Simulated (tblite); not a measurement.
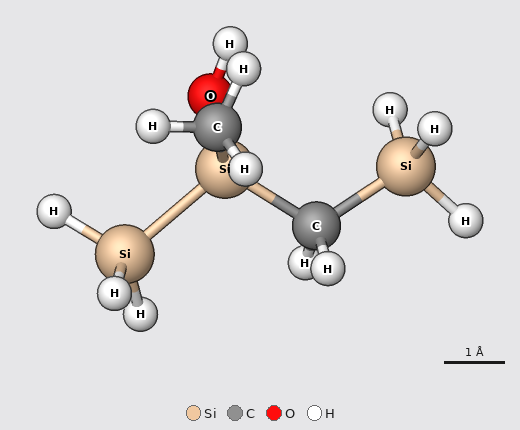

**Figure 1.** The starting structure (ball-and-stick view, seen at a tilt).

C2H12OSi3: geometry relaxation

- system: C2H12OSi3, SMILES C[Si](O)([SiH3])C[SiH3]
- method: GFN2-xTB geometry optimisation, gas phase (tblite 0.8.0)

What the program printed
```
step      E/eV     max force
  0    -534.73896    2.956
  1    -535.03941    1.458
  2    -535.10945    0.595
  3    -535.13193    0.592
  4    -535.20086    0.641
  5    -535.21869    0.568
  6    -535.24753    0.357
  7    -535.26400    0.359
  8    -535.28283    0.261
  9    -535.29318    0.262
 10    -535.30183    0.214
 11    -535.31004    0.255
 12    -535.31747    0.245
 13    -535.32296    0.187
 14    -535.32708    0.170
 15    -535.33159    0.181
 16    -535.33776    0.207
 17    -535.34398    0.187
 18    -535.34824    0.130
 19    -535.35085    0.102
 20    -535.35311    0.101
 21    -535.35593    0.147
 22    -535.35943    0.161
 23    -535.36296    0.128
 24    -535.36572    0.107
 25    -535.36782    0.113
 26    -535.36984    0.142
 27    -535.37212    0.126
 28    -535.37470    0.135
 29    -535.37716    0.123
 30    -535.37923    0.111
 31    -535.38107    0.160
 32    -535.38300    0.152
 33    -535.38534    0.170
 34    -535.38865    0.138
 35    -535.39094    0.088
 36    -535.39262    0.088
 37    -535.39403    0.095
 38    -535.39526    0.101
 39    -535.39644    0.084
 40    -535.39761    0.092
 41    -535.39890    0.080
 42    -535.40014    0.067
 43    -535.40116    0.069
 44    -535.40200    0.078
 45    -535.40281    0.096
 46    -535.40358    0.088
 47    -535.40415    0.057
 48    -535.40447    0.052
 49    -535.40474    0.049
 50    -535.40513    0.068
 51    -535.40566    0.080
 52    -535.40622    0.061
 53    -535.40666    0.066
 54    -535.40706    0.061
 55    -535.40755    0.073
 56    -535.40813    0.093
 57    -535.40863    0.072
 58    -535.40895    0.042
 59    -535.40920    0.046
 60    -535.40951    0.052
 61    -535.40993    0.075
 62    -535.41036    0.066
 63    -535.41070    0.046
 64    -535.41098    0.050
 65    -535.41128    0.042
 66    -535.41162    0.049
 67    -535.41190    0.037
 68    -535.41207    0.030
 69    -535.41219    0.030
 70    -535.41232    0.030
 71    -535.41250    0.031
 72    -535.41266    0.026
 73    -535.41278    0.023
 74    -535.41288    0.032
 75    -535.41300    0.042
 76    -535.41320    0.046
 77    -535.41344    0.036
 78    -535.41365    0.032
 79    -535.41382    0.028
 80    -535.41400    0.037
 81    -535.41427    0.041
 82    -535.41469    0.047
 83    -535.41514    0.041
 84    -535.41543    0.029
 85    -535.41556    0.021
 86    -535.41563    0.020
 87    -535.41570    0.021
 88    -535.41577    0.022
 89    -535.41583    0.013
 90    -535.41586    0.026
 91    -535.41589    0.011
 92    -535.41592    0.013
 93    -535.41595    0.011
 94    -535.41598    0.011
 95    -535.41600    0.010
 96    -535.41601    0.011
 97    -535.41603    0.011
 98    -535.41606    0.010
 99    -535.41608    0.013
100    -535.41611    0.014
101    -535.41613    0.012
102    -535.41616    0.012
103    -535.41618    0.012
104    -535.41622    0.015
105    -535.41625    0.017
106    -535.41629    0.014
107    -535.41633    0.013
108    -535.41636    0.013
109    -535.41639    0.014
110    -535.41642    0.014
111    -535.41645    0.013
112    -535.41649    0.014
113    -535.41653    0.012
114    -535.41656    0.011
115    -535.41658    0.011
116    -535.41660    0.010
117    -535.41662    0.008
118    -535.41664    0.008
```

Trajectory as extended XYZ (Å, eV, eV/Å), 12 of the 31 frames kept, from step=0 to step=118
```
18
Properties=species:S:1:pos:R:3:forces:R:3 step=0 energy=-534.73896
Si    0.4816   -0.2788   -0.0728    0.3190  -2.0740  -2.0820
Si    2.2986    0.8717   -0.6823    0.2960   0.8950  -0.4440
C     0.7527   -0.7032    1.7026    0.8270   0.1420   1.4240
C    -0.9697    0.8272   -0.3719   -0.3150   1.4810  -0.6420
Si   -2.6270   -0.0074   -0.3898   -0.7640  -0.4450   0.0310
O     0.4169   -1.7163   -1.0865   -0.8340   0.2400   2.6120
H     3.3491   -0.0526   -0.9927    0.6540  -0.1760  -0.1750
H     2.0159    1.7262   -1.8645    0.2670  -0.0860   0.3070
H     2.7209    1.7129    0.4600    0.0810  -0.0200  -0.2820
H     1.8595   -0.8191    1.8754   -1.1680  -0.2110  -0.0060
H     0.4607    0.1709    2.3137    0.0240  -0.6570  -0.1190
H     0.2144   -1.5898    2.0352    0.2080   0.1760   0.2140
H    -0.9671    1.6960    0.3230    0.0270  -0.5710  -0.4170
H    -0.8329    1.2595   -1.3972   -0.0780  -0.1990   0.7700
H    -2.6189   -1.1629   -1.3041    0.0050   0.0660   0.2290
H    -3.5825    0.9476   -0.9156   -0.3330   0.2010  -0.0890
H    -3.0208   -0.3602    0.9841    0.0390  -0.1110  -0.1130
H     0.0261   -2.4845   -0.5679    0.7460   1.3500  -1.2200
18
Properties=species:S:1:pos:R:3:forces:R:3 step=12 energy=-535.31747
Si    0.5188   -0.3052   -0.0916    0.0250   0.2430  -0.0190
Si    2.3904    0.8650   -0.7613    0.1710   0.0140  -0.0260
C     0.7308   -0.7151    1.7653    0.0480   0.0280   0.0910
C    -1.0015    0.8252   -0.4129   -0.0560   0.0770  -0.0010
Si   -2.7145    0.0176   -0.4039    0.0230  -0.1190  -0.0030
O     0.4158   -1.6823   -0.9701    0.0580  -0.0260   0.0360
H     3.5739    0.0519   -1.0805   -0.0770   0.0550  -0.0200
H     2.1822    1.7854   -1.8857   -0.0020  -0.0700  -0.0450
H     2.8180    1.7468    0.3358    0.0320  -0.0150   0.0110
H     1.7873   -0.8961    1.9710   -0.1420  -0.0780  -0.0020
H     0.4376    0.1155    2.4035   -0.0500  -0.0490  -0.0830
H     0.1749   -1.5923    2.0923    0.0010   0.0560  -0.0510
H    -0.9888    1.6419    0.3153    0.0130  -0.0870  -0.0950
H    -0.8742    1.3008   -1.3937    0.0540  -0.1010   0.1790
H    -2.6872   -1.1816   -1.2476   -0.0420   0.0100  -0.0480
H    -3.7342    0.9435   -0.9066    0.0130  -0.0040   0.0200
H    -3.0546   -0.4094    0.9541   -0.0350   0.0120   0.0840
H     0.0029   -2.4745   -0.6345   -0.0350   0.0530  -0.0270
18
Properties=species:S:1:pos:R:3:forces:R:3 step=20 energy=-535.35311
Si    0.5569   -0.2630   -0.0762    0.0290   0.0910  -0.0280
Si    2.4454    0.8806   -0.7773    0.0660  -0.0200  -0.0240
C     0.7072   -0.7084    1.7742    0.0050  -0.0010   0.0380
C    -1.0114    0.8029   -0.3895    0.0260   0.0390  -0.0370
Si   -2.7238   -0.0239   -0.3865    0.0660   0.0210  -0.0080
O     0.4886   -1.6532   -0.9401    0.0490  -0.0150  -0.0370
H     3.6278    0.0837   -1.1349   -0.0810  -0.0180   0.0460
H     2.2294    1.7552   -1.9386   -0.0410  -0.0070   0.0370
H     2.8896    1.7609    0.3173    0.0120  -0.0030  -0.0610
H     1.7427   -0.9484    2.0119   -0.0870   0.0270   0.0380
H     0.4036    0.1157    2.4133    0.0380  -0.0530   0.0020
H     0.1084   -1.5752    2.0434   -0.0470   0.0300   0.0070
H    -1.0190    1.6340    0.3210   -0.0140  -0.0940  -0.0340
H    -0.8663    1.2673   -1.3694   -0.0810  -0.0300   0.0330
H    -2.7429   -1.1947   -1.2761    0.0380   0.0230   0.0880
H    -3.7404    0.9133   -0.8738    0.0020   0.0420  -0.0060
H    -3.0854   -0.4107    0.9820    0.0370  -0.0680  -0.0160
H    -0.0326   -2.3989   -0.6516   -0.0160   0.0350  -0.0370
18
Properties=species:S:1:pos:R:3:forces:R:3 step=32 energy=-535.38300
Si    0.5916   -0.2219   -0.0563    0.0390   0.0100  -0.0730
Si    2.4796    0.8826   -0.7891    0.0420   0.0970  -0.0160
C     0.6505   -0.6897    1.7917   -0.0680  -0.0180  -0.0160
C    -1.0030    0.7901   -0.3883   -0.0540  -0.0450   0.0210
Si   -2.7031   -0.0599   -0.3543   -0.0090   0.0180   0.0360
O     0.5974   -1.6069   -0.9354    0.0150   0.1020  -0.0020
H     3.6137    0.0255   -1.1431   -0.0120  -0.0160  -0.0180
H     2.2185    1.7344   -1.9593    0.0110  -0.0450   0.0080
H     2.9973    1.8040    0.2342   -0.0120  -0.0220   0.0040
H     1.6456   -1.0096    2.0794    0.0790  -0.0060   0.0180
H     0.3703    0.1312    2.4398   -0.0010   0.0710   0.0290
H    -0.0210   -1.5153    2.0024   -0.0970  -0.0620   0.0560
H    -1.0223    1.6169    0.3206   -0.0330   0.0460   0.0300
H    -0.9071    1.2550   -1.3702    0.0530  -0.0020  -0.0420
H    -2.7232   -1.2400   -1.2364    0.0160   0.0890   0.0440
H    -3.7014    0.9184   -0.8223    0.0440  -0.1370   0.0510
H    -3.0465   -0.5006    1.0077    0.0440   0.0310  -0.0870
H    -0.0594   -2.2768   -0.7721   -0.0570  -0.1110  -0.0450
18
Properties=species:S:1:pos:R:3:forces:R:3 step=44 energy=-535.40200
Si    0.6086   -0.2035   -0.0389   -0.0580   0.0200   0.0490
Si    2.4995    0.8911   -0.7929   -0.0170  -0.0530   0.0120
C     0.5816   -0.6807    1.8151   -0.0020  -0.0080  -0.0080
C    -0.9884    0.8067   -0.3802   -0.0210   0.0050  -0.0080
Si   -2.6620   -0.0871   -0.3139    0.0220  -0.0070  -0.0150
O     0.6306   -1.5519   -0.9715   -0.0100   0.0230   0.0370
H     3.5847   -0.0192   -1.1619    0.0440  -0.0070  -0.0010
H     2.2276    1.6974   -1.9883   -0.0040   0.0270  -0.0190
H     3.0684    1.8225    0.1890   -0.0140  -0.0030   0.0240
H     1.5455   -1.0705    2.1337   -0.0170   0.0230  -0.0080
H     0.3467    0.1705    2.4485    0.0460  -0.0150  -0.0430
H    -0.1589   -1.4494    2.0263   -0.0160   0.0110  -0.0410
H    -1.0309    1.6498    0.3113    0.0380  -0.0200  -0.0180
H    -0.8861    1.2472   -1.3747   -0.0300  -0.0040   0.0190
H    -2.6577   -1.2486   -1.2159    0.0100   0.0120   0.0170
H    -3.7179    0.8344   -0.7504    0.0030  -0.0330   0.0290
H    -2.9562   -0.5593    1.0451    0.0280   0.0200  -0.0340
H    -0.0574   -2.2122   -0.9316    0.0000   0.0090   0.0070
18
Properties=species:S:1:pos:R:3:forces:R:3 step=56 energy=-535.40813
Si    0.6041   -0.1907   -0.0439   -0.0720   0.0290  -0.0500
Si    2.5088    0.8710   -0.7926    0.0090   0.0280  -0.0140
C     0.5575   -0.6674    1.8048    0.0060  -0.0160  -0.0060
C    -0.9877    0.8299   -0.3907    0.0030  -0.0130  -0.0070
Si   -2.6388   -0.0997   -0.3012    0.0280   0.0130   0.0080
O     0.6264   -1.5420   -0.9708   -0.0150   0.0060   0.0020
H     3.6078   -0.0280   -1.1554   -0.0040   0.0110   0.0070
H     2.2376    1.6901   -1.9827    0.0270  -0.0070   0.0090
H     3.0528    1.7980    0.2074    0.0190   0.0070   0.0130
H     1.5007   -1.1041    2.1199    0.0140  -0.0090   0.0060
H     0.3673    0.1903    2.4416    0.0140   0.0160  -0.0110
H    -0.2205   -1.3996    2.0054   -0.0290  -0.0070   0.0060
H    -1.0214    1.6760    0.2976   -0.0030  -0.0360  -0.0230
H    -0.9046    1.2651   -1.3888    0.0200  -0.0130   0.0190
H    -2.6101   -1.2574   -1.2053   -0.0020  -0.0120  -0.0030
H    -3.7451    0.7732   -0.7005   -0.0080   0.0190  -0.0090
H    -2.8828   -0.5776    1.0614    0.0010  -0.0240   0.0340
H    -0.0744   -2.1896   -0.9577   -0.0080   0.0070   0.0220
18
Properties=species:S:1:pos:R:3:forces:R:3 step=64 energy=-535.41098
Si    0.5979   -0.1818   -0.0607    0.0010   0.0030  -0.0060
Si    2.5169    0.8753   -0.7853    0.0140   0.0120  -0.0140
C     0.5458   -0.6617    1.7870    0.0110   0.0030   0.0140
C    -0.9927    0.8361   -0.4050    0.0190  -0.0240   0.0190
Si   -2.6313   -0.1116   -0.2872    0.0180   0.0080  -0.0150
O     0.6093   -1.5423   -0.9737   -0.0020   0.0150  -0.0210
H     3.6204   -0.0202   -1.1415   -0.0040  -0.0150   0.0120
H     2.2720    1.6958   -1.9793    0.0080   0.0120   0.0110
H     3.0602    1.7911    0.2265   -0.0050   0.0050   0.0030
H     1.4756   -1.1295    2.0974    0.0060  -0.0260  -0.0040
H     0.3921    0.2015    2.4260   -0.0020   0.0230  -0.0020
H    -0.2582   -1.3650    1.9913    0.0000   0.0030   0.0060
H    -1.0260    1.6782    0.2871   -0.0010   0.0010  -0.0360
H    -0.9109    1.2701   -1.4037   -0.0310  -0.0140   0.0360
H    -2.5978   -1.2694   -1.1917   -0.0150  -0.0110  -0.0070
H    -3.7482    0.7533   -0.6754   -0.0100   0.0010   0.0100
H    -2.8470   -0.6036    1.0780   -0.0010   0.0140  -0.0100
H    -0.1005   -2.1791   -0.9413   -0.0050  -0.0120   0.0040
18
Properties=species:S:1:pos:R:3:forces:R:3 step=76 energy=-535.41320
Si    0.5984   -0.1765   -0.0752    0.0030  -0.0060  -0.0150
Si    2.5286    0.8795   -0.7800   -0.0250  -0.0050   0.0180
C     0.5469   -0.6553    1.7743   -0.0040   0.0040  -0.0170
C    -0.9974    0.8343   -0.4136    0.0050  -0.0170   0.0030
Si   -2.6284   -0.1232   -0.2798    0.0000  -0.0040   0.0030
O     0.5900   -1.5328   -0.9967   -0.0100  -0.0130   0.0210
H     3.6267   -0.0308   -1.1153   -0.0010   0.0050   0.0000
H     2.3129    1.7189   -1.9656    0.0030  -0.0080  -0.0060
H     3.0553    1.7877    0.2476    0.0070  -0.0040   0.0090
H     1.4556   -1.1648    2.0805    0.0220  -0.0110  -0.0130
H     0.4355    0.2174    2.4087    0.0100   0.0230   0.0130
H    -0.2864   -1.3198    1.9889   -0.0130  -0.0060   0.0030
H    -1.0303    1.6851    0.2665   -0.0050   0.0030  -0.0050
H    -0.9310    1.2577   -1.4169   -0.0010  -0.0020  -0.0020
H    -2.6063   -1.2794   -1.1873   -0.0050  -0.0010   0.0050
H    -3.7594    0.7317   -0.6457   -0.0150   0.0190  -0.0030
H    -2.8224   -0.6138    1.0887   -0.0050  -0.0020  -0.0010
H    -0.1108   -2.1787   -0.9303    0.0360   0.0260  -0.0130
18
Properties=species:S:1:pos:R:3:forces:R:3 step=88 energy=-535.41577
Si    0.5908   -0.1670   -0.0902    0.0020  -0.0080  -0.0010
Si    2.5342    0.8855   -0.7576   -0.0010  -0.0070   0.0050
C     0.5564   -0.6401    1.7599   -0.0040  -0.0020  -0.0110
C    -1.0171    0.8209   -0.4334    0.0010  -0.0020  -0.0010
Si   -2.6493   -0.1313   -0.2665    0.0010  -0.0080  -0.0050
O     0.6116   -1.5238   -1.0090   -0.0030  -0.0040  -0.0020
H     3.6233   -0.0430   -1.0729    0.0070   0.0120  -0.0020
H     2.3644    1.7324   -1.9450   -0.0080  -0.0020   0.0000
H     3.0535    1.7752    0.2901    0.0030   0.0010  -0.0010
H     1.4364   -1.2156    2.0316    0.0150  -0.0080   0.0040
H     0.5333    0.2381    2.3966    0.0050   0.0110   0.0070
H    -0.3152   -1.2417    2.0038   -0.0170  -0.0090   0.0120
H    -1.0471    1.6865    0.2283   -0.0040   0.0030  -0.0040
H    -0.9612    1.2228   -1.4463   -0.0050   0.0050  -0.0030
H    -2.6484   -1.2863   -1.1758   -0.0020   0.0020   0.0010
H    -3.7844    0.7310   -0.6074    0.0070   0.0040   0.0010
H    -2.8225   -0.6276    1.1028   -0.0010   0.0070   0.0020
H    -0.0810   -2.1786   -0.9603    0.0040   0.0050  -0.0010
18
Properties=species:S:1:pos:R:3:forces:R:3 step=100 energy=-535.41611
Si    0.5896   -0.1705   -0.0893   -0.0080  -0.0110   0.0000
Si    2.5328    0.8844   -0.7532    0.0050   0.0050  -0.0040
C     0.5592   -0.6426    1.7609    0.0010  -0.0050   0.0070
C    -1.0176    0.8179   -0.4361   -0.0010  -0.0010  -0.0010
Si   -2.6522   -0.1307   -0.2685    0.0020   0.0090   0.0000
O     0.6115   -1.5256   -1.0104    0.0060  -0.0080  -0.0040
H     3.6317   -0.0312   -1.0723   -0.0010  -0.0010  -0.0010
H     2.3543    1.7305   -1.9397   -0.0040   0.0040  -0.0030
H     3.0508    1.7761    0.2932   -0.0030   0.0040   0.0030
H     1.4389   -1.2222    2.0277   -0.0030   0.0000   0.0030
H     0.5461    0.2378    2.3954    0.0050   0.0000   0.0040
H    -0.3140   -1.2388    2.0149   -0.0030   0.0020  -0.0060
H    -1.0494    1.6856    0.2231    0.0040  -0.0030  -0.0030
H    -0.9609    1.2180   -1.4499    0.0000  -0.0010   0.0020
H    -2.6578   -1.2865   -1.1764    0.0000   0.0010   0.0050
H    -3.7812    0.7392   -0.6107    0.0030  -0.0020  -0.0010
H    -2.8275   -0.6194    1.1033    0.0000   0.0000  -0.0040
H    -0.0770   -2.1848   -0.9631   -0.0020   0.0080   0.0040
18
Properties=species:S:1:pos:R:3:forces:R:3 step=108 energy=-535.41636
Si    0.5927   -0.1753   -0.0903   -0.0030  -0.0020   0.0020
Si    2.5331    0.8874   -0.7495    0.0050   0.0070  -0.0050
C     0.5592   -0.6438    1.7609    0.0010  -0.0070   0.0010
C    -1.0144    0.8125   -0.4405   -0.0030  -0.0020  -0.0020
Si   -2.6518   -0.1298   -0.2665   -0.0010   0.0010   0.0010
O     0.6151   -1.5296   -1.0129   -0.0060  -0.0040   0.0110
H     3.6390   -0.0195   -1.0698   -0.0070   0.0020  -0.0020
H     2.3438    1.7337   -1.9343    0.0050   0.0030  -0.0030
H     3.0458    1.7820    0.2975   -0.0060   0.0000  -0.0010
H     1.4255   -1.2430    2.0266    0.0050  -0.0100  -0.0030
H     0.5697    0.2369    2.3949   -0.0040   0.0070   0.0000
H    -0.3272   -1.2188    2.0171   -0.0070  -0.0020   0.0050
H    -1.0446    1.6839    0.2136    0.0070  -0.0010  -0.0030
H    -0.9581    1.2062   -1.4567    0.0020   0.0030  -0.0010
H    -2.6661   -1.2898   -1.1686    0.0050  -0.0020  -0.0060
H    -3.7790    0.7425   -0.6088    0.0050  -0.0010   0.0020
H    -2.8241   -0.6171    1.1059   -0.0040   0.0050   0.0050
H    -0.0811   -2.1811   -0.9697    0.0060   0.0020  -0.0020
18
Properties=species:S:1:pos:R:3:forces:R:3 step=118 energy=-535.41664
Si    0.5944   -0.1840   -0.0882    0.0010  -0.0030   0.0030
Si    2.5258    0.8937   -0.7499    0.0030   0.0030  -0.0040
C     0.5605   -0.6502    1.7637    0.0010  -0.0060   0.0040
C    -1.0084    0.8076   -0.4441   -0.0030   0.0010   0.0010
Si   -2.6502   -0.1255   -0.2670   -0.0030   0.0010   0.0020
O     0.6176   -1.5404   -1.0072    0.0000  -0.0010   0.0000
H     3.6379   -0.0039   -1.0734   -0.0010   0.0010  -0.0010
H     2.3302    1.7416   -1.9331    0.0030  -0.0020   0.0040
H     3.0292    1.7905    0.2998   -0.0010   0.0000  -0.0040
H     1.4191   -1.2622    2.0262    0.0030  -0.0010  -0.0030
H     0.5868    0.2320    2.3956   -0.0020  -0.0020   0.0000
H    -0.3327   -1.2120    2.0258   -0.0050   0.0040  -0.0030
H    -1.0323    1.6818    0.2064   -0.0040   0.0030  -0.0010
H    -0.9486    1.1969   -1.4618   -0.0020   0.0020   0.0010
H    -2.6664   -1.2889   -1.1651    0.0020   0.0000   0.0020
H    -3.7729    0.7502   -0.6150    0.0020   0.0000  -0.0020
H    -2.8290   -0.6030    1.1082    0.0000   0.0020  -0.0010
H    -0.0835   -2.1870   -0.9721    0.0030   0.0000   0.0020
```

The run was set up as follows.

Input
```
{"job": {"kind": "relax", "xc": "GFN2-xTB", "basis": "xTB"}, "charge": 0, "multiplicity": 1}
Si     0.481559    -0.278832    -0.072850
Si     2.298636     0.871735    -0.682301
C      0.752690    -0.703226     1.702611
C     -0.969739     0.827185    -0.371911
Si    -2.626983    -0.007405    -0.389823
O      0.416898    -1.716270    -1.086539
H      3.349148    -0.052648    -0.992674
H      2.015899     1.726246    -1.864474
H      2.720900     1.712930     0.460046
H      1.859508    -0.819126     1.875372
H      0.460673     0.170857     2.313692
H      0.214425    -1.589750     2.035191
H     -0.967053     1.695995     0.323049
H     -0.832896     1.259537    -1.397152
H     -2.618865    -1.162936    -1.304075
H     -3.582496     0.947593    -0.915614
H     -3.020846    -0.360190     0.984108
H      0.026132    -2.484481    -0.567895
```

The first line tells a small driver script what to run in tblite; the rest is the geometry in Å.

Launched with:
```bash
OMP_NUM_THREADS=1 python <driver script> task.json out
```

Key numbers

| quantity | value |
| --- | --- |
| outcome | converged |
| total energy | −535.4166 eV |
| hardware | 1 CPU thread, shared host |
| wall time | 5 s |
| peak memory | 0.18 GiB |

Hardware used: one thread of Arm Neoverse V1. The machine was shared with other jobs.
